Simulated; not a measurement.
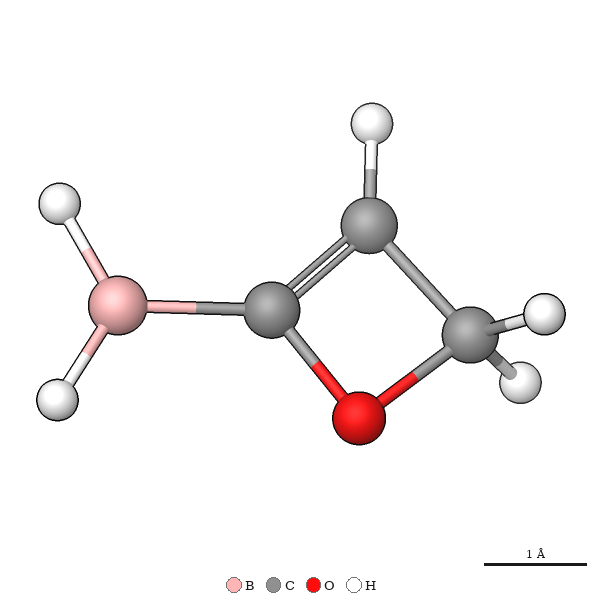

The structure as it stands in the input.

The calculation was set up as follows.

```yaml
crystal:
  periodic: [false, false, false]
  atoms:
    - {symbol: B, position_ang: [-1.869721, -0.102952, -0.508694]}
    - {symbol: C, position_ang: [-0.406200, 0.051518, -0.117328]}
    - {symbol: C, position_ang: [0.615726, -0.768287, 0.218130]}
    - {symbol: C, position_ang: [1.462122, 0.449461, 0.368986]}
    - {symbol: O, position_ang: [0.311195, 1.246926, -0.000424]}
    - {symbol: H, position_ang: [-2.547194, 0.846342, -0.758235]}
    - {symbol: H, position_ang: [-2.315212, -1.209804, -0.556843]}
    - {symbol: H, position_ang: [0.751134, -1.832144, 0.326536]}
    - {symbol: H, position_ang: [2.277726, 0.576102, -0.347993]}
    - {symbol: H, position_ang: [1.803523, 0.691737, 1.378964]}
basis:
  gaussian: {orbitals: def2-SVP}
hamiltonian: {xc: {name: r2SCAN}, dispersion: d4}
md: {timestep: 2 fs, n_steps: 20, ensemble: nvt_nose_hoover, temperature: 500, initial_velocities: maxwell_boltzmann, seed: 155}
```

It was started with:

```sh
dft run in.yaml --threads 2 --pin off --events-out ev --progress --plain --max-ram 4352MiB
```

What the program printed (its end):

```
mean field -5904.78597251 eV, -216.9968820819 hartree, gradient 1.6e-5 eV, S^2 0.000000; 1 other end points of the search recorded, 0 dependent functions left out
the calculation of the forces begins
reference -5904.78598257 eV, -216.9968824516 hartree; 18, 18 occupied and 77, 77 virtual orbitals, 1061 factors
md step    20: t =    40.00 fs  T =   214.7 K  F+E_penalty+E_count = -5904.82924861 eV  E_kin = 0.222031 eV  conserved = -5904.62758890 eV  (29 SCF iters, 3 dispersion substeps)
Total energy: -5904.82925867 eV, -216.9984728190 hartree
Atom 0 at    -1.876203    -0.100359    -0.477048 Å, force    -0.753102     0.653055    -1.152210 eV/Å
Atom 1 at    -0.414941     0.052929    -0.144198 Å, force     0.100265    -0.498672     0.579365 eV/Å
Atom 2 at     0.607178    -0.740101     0.257995 Å, force     1.527611    -3.941971    -0.401628 eV/Å
Atom 3 at     1.459032     0.451520     0.353589 Å, force     1.059315     0.323544     0.961996 eV/Å
Atom 4 at     0.309192     1.215087    -0.016805 Å, force     0.071993     2.241470    -0.429619 eV/Å
Atom 5 at    -2.554610     0.957526    -0.494388 Å, force     0.229461    -1.117393     0.090849 eV/Å
Atom 6 at    -2.185218    -1.195351    -0.959475 Å, force    -0.261233     0.551934     0.632590 eV/Å
Atom 7 at     0.871134    -1.864922     0.330779 Å, force    -0.800371     1.829975    -0.060877 eV/Å
Atom 8 at     2.386957     0.582125    -0.274995 Å, force    -0.908154    -0.156871    -0.033461 eV/Å
Atom 9 at     1.795859     0.693190     1.389746 Å, force    -0.265783     0.114928    -0.187004 eV/Å
Dipole moment:     0.420021    -0.244418     0.146679 e Å
```

The calculation finished and met its thresholds.

Timing: the calculation behind this (10 atoms in its input) needed 47 s (wall time) on 2 threads of Arm Neoverse V2. The host was shared with other jobs. The program was a development build.
